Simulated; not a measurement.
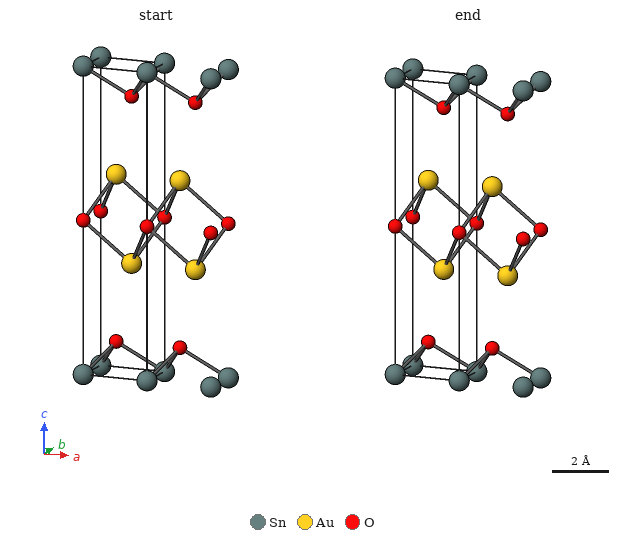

The structure of crystalline SnAu$_{2}$O$_{3}$ (built on the CaSm2S3-164 type type) before (left) and after (right) a relaxation, at one scale.

A ball-and-stick model of the cell of the calculation, repeated 2 × 1 × 1 with one cell outlined, seen slightly off an axis.

Level of theory: DFT, r2SCAN+rVV10, plane waves, PAW. Settings: plane-wave cutoff 500 eV; k-point mesh 12 × 12 × 2; occupations fermi dirac; smearing width 0.03 eV; no spin polarisation; cell and atoms relaxed; force threshold 0.01 eV/Å; at most 120 steps.

Question: Describe what moved and what it gained.

Answer: After 4 accepted moves (5 points after the start) the energy has fallen by 3.5 meV per atom. The largest force component goes from 0.27 to 0.003 eV/Å. Pressure: −1.06 GPa at the start and −0.01 GPa at the end. At 1 point the geometry stayed and the basis and grid were re-selected for the new cell (energy shift of 0.3 meV per atom at most each time). The largest moves relative to the cell, 0.060 Å, are those of Au atoms. Largest moves by element: Au 0.060 Å, O 0.019 Å. Sn stays in place. The volume changes by −3.3 %, with a = b 3.097 → 3.105 Å (+0.3 %), c 11.227 → 10.789 Å (−3.9 %). Among the contacts that change: O–Sn 2.077 → 2.070 Å. The space group stays P-3m1 (No. 164).

The r2SCAN+rVV10 relaxation behind this (6 atoms in its input) took 39 s of wall time on 2 threads of Intel Xeon 6975P-C (Granite Rapids), with a peak memory of 0.88 GiB. Launch command: `dft run input.yaml --threads 2 --pin off --max-ram 2211MiB --backend cpu --events-out ev --progress --plain --runs-dir out`. The host was shared, so the time is rough. The program was a development build.
